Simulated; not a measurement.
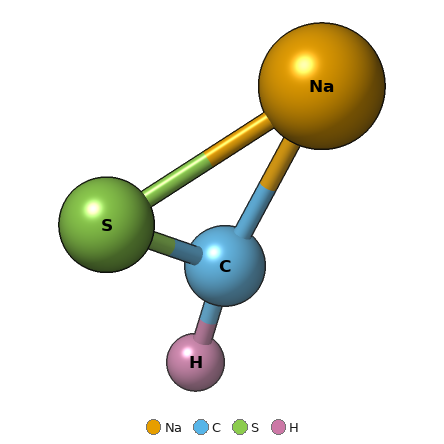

Geometry: moved along internal coordinates away from the minimum. Properties computed with RHF-CCSD(T), frozen core/def2-TZVPP.

Q: What is the T1 diagnostic?

A: 0.019.

Cost: the run behind this (4 atoms in its input) took 9 s (wall time) on 2 threads (processor not recorded). The program was a development build.
